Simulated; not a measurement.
**CH4NS (SMILES [NH2+]=CS) (charge +1): density, localisation and related maps**

Input file:

```
basis:
  gaussian: {orbitals: def2-TZVPD}
crystal:
  periodic: [false, false, false]
  atoms:
    - {symbol: C, position_ang: [0.202725, 0.589160, -0.229727]}
    - {symbol: N, position_ang: [-0.225130, -0.641006, -0.189799]}
    - {symbol: S, position_ang: [1.789505, 1.178993, -0.297095]}
    - {symbol: H, position_ang: [-0.560293, 1.379343, -0.219132]}
    - {symbol: H, position_ang: [2.435975, -0.017691, -0.295430]}
    - {symbol: H, position_ang: [0.397399, -1.450313, -0.195095]}
    - {symbol: H, position_ang: [-1.226734, -0.837507, -0.150849]}
total_charge: 1
hamiltonian: {xc: {name: PBE0}}
output: {forces: true, orbitals: {seedname: orbitals}}
```

Run with:

```sh
dft run input.yaml --threads 1 --pin off --max-ram 2610MiB --events-out events.jsonl --progress --plain --runs-dir runs
```

Geometry: B3LYP-D3(BJ)/def2-SVP.

Theory: isolated molecule in a Gaussian basis; Kohn-Sham density functional theory, functional PBE0.

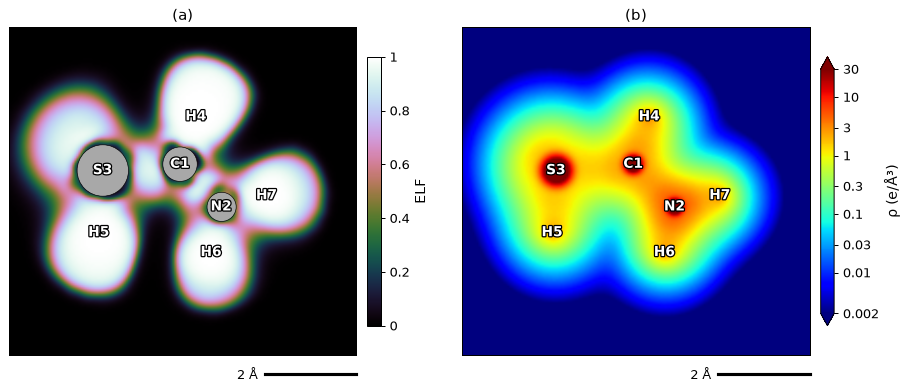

Figure 1. (a) electron localisation function; (b) total electron density on the molecular plane. Grey discs cover the atomic cores in the ELF map.

> What do the fields say about this system?

The section cuts through C, N, S and H sites.
C–N (1.30 Å): the density is about 2.7 e/Å³ at the midpoint; the ELF peaks at about 0.90 between the atoms (a covalent bond).
C–S (1.69 Å): ρ is about 1.5 e/Å³ halfway; the ELF peaks at about 0.95 between the atoms; localised, covalent bonding.
N–H (1.02 Å): ρ is about 3 e/Å³ halfway; the ELF climbs to about 1 towards the hydrogen, as it does in any bond to H; an ordinary covalent bond to hydrogen.
C–H (1.10 Å): ρ is about 2.1 e/Å³ halfway; the ELF climbs to about 1 towards the hydrogen; a covalent bond by its length.
S–H (1.36 Å): ρ is about 1.5 e/Å³ halfway; the ELF climbs to about 1 towards the hydrogen.
The ELF also peaks beside S3, away from the bonds: lone-pair regions.

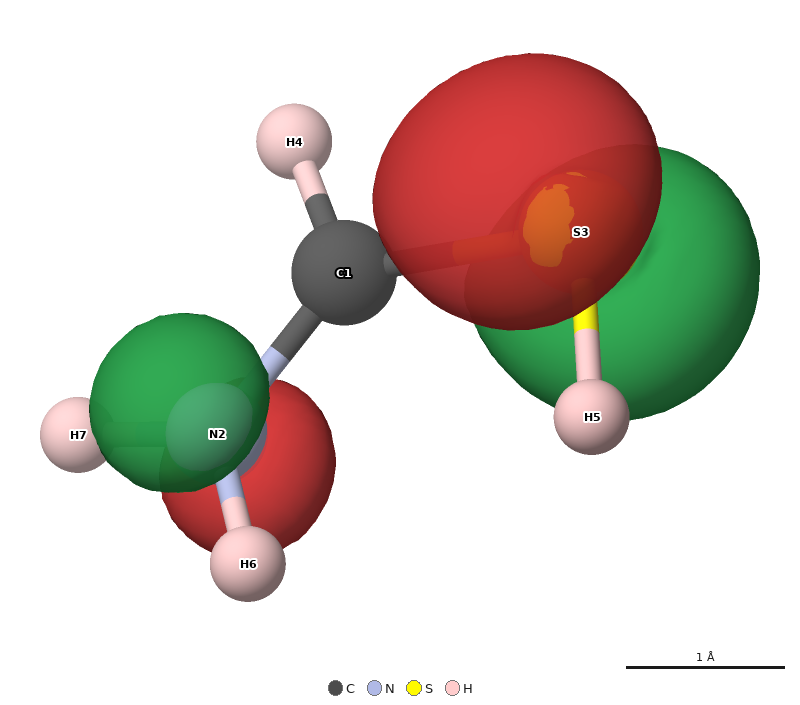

Figure 2. The HOMO at ±0.2 Å⁻³ᐟ² (green and red are the two phases), seen at a tilt.

> What is the character of this orbital?

Its weight (Hirshfeld) is mainly on S3 (65 %), N2 (20 %) and C1 (5 %); it changes sign across the molecular plane (π type); π-antibonding (a node) across C1–N2. Its energy is −13.98 eV.

The run behind this (7 atoms in its input) needed 11 s on one thread of Intel Xeon at 2.5 GHz (Skylake/Cascade Lake). The host was shared with other jobs. The program was a development build.
